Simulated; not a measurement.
The input:

```
crystal:
  lattice:
    - [0.0, 3.8129823508, 3.8129823508]
    - [3.8129823508, 0.0, 3.8129823508]
    - [3.8129823508, 3.8129823508, 0.0]
  atoms:
    - { symbol: Cm, position: [0.75, 0.75, 0.75], spin: 7.4 }
    - { symbol: Cm, position: [0.5, 0.5, 0.5], spin: 7.4 }
    - { symbol: Ir, position: [0.125, 0.125, 0.125] }
    - { symbol: Ir, position: [0.625, 0.125, 0.125] }
    - { symbol: Ir, position: [0.125, 0.625, 0.125] }
    - { symbol: Ir, position: [0.125, 0.125, 0.625] }
basis:
  ecutwfc: 420
  ecutrho_ratio: 4
kpoints:
  mp_grid: { grid: [8, 8, 8] }
hamiltonian:
  xc: pbesol
scf:
  occupations: { method: gaussian, width: 0.05 }
  lower_state_search: "off"
output:
  forces: true
  stress: true
  eigenvalues: true
  populations: true
  hubbard: { sites: [{ species: Cm, l: f }] }
magnetization:
  spin_polarized: true
checkpoint:
  read: start.run
  write: ck
  compress: false
  write_wavefunctions: false
  write_every: 100000
```

Launched with:
```bash
dft run input.yaml --threads 4 --pin off --max-ram 6144MiB --backend cpu --events-out ev --progress --plain --runs-dir out
```

How will the Cm f shell be filled?

Counting eigenvalues over 0.6 as filled, Cm has 7 filled f states (f⁷), 7 up and 0 down; the eigenvalues sum to 7.2. The small eigenvalues come from mixing with neighbours' orbitals.

The run may have settled in a state above the lowest, so this need not be the ground state. The cell is at −8 GPa in this functional. Spin-orbit coupling is left out, which matters for Cm and Ir.

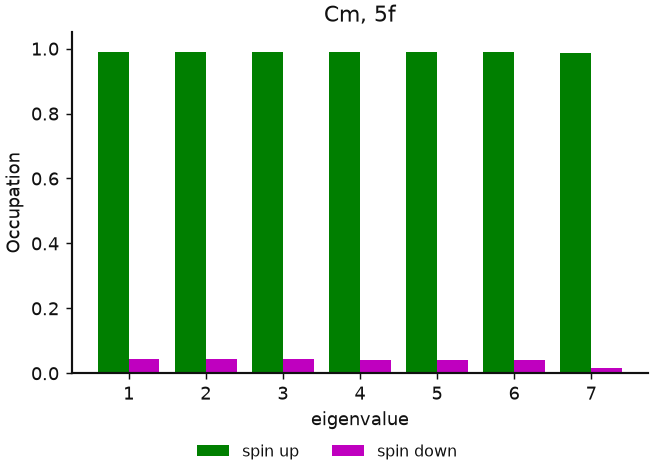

Eigenvalues of the local occupation matrix of the f shell (Löwdin-orthogonalised atomic projectors).

A run of the PBEsol single point behind this (6 atoms in its input) took 7.4 s of wall time on 4 threads of Arm Neoverse V2, with a peak memory of 0.71 GiB. The host was shared with other jobs. The program was a development build.
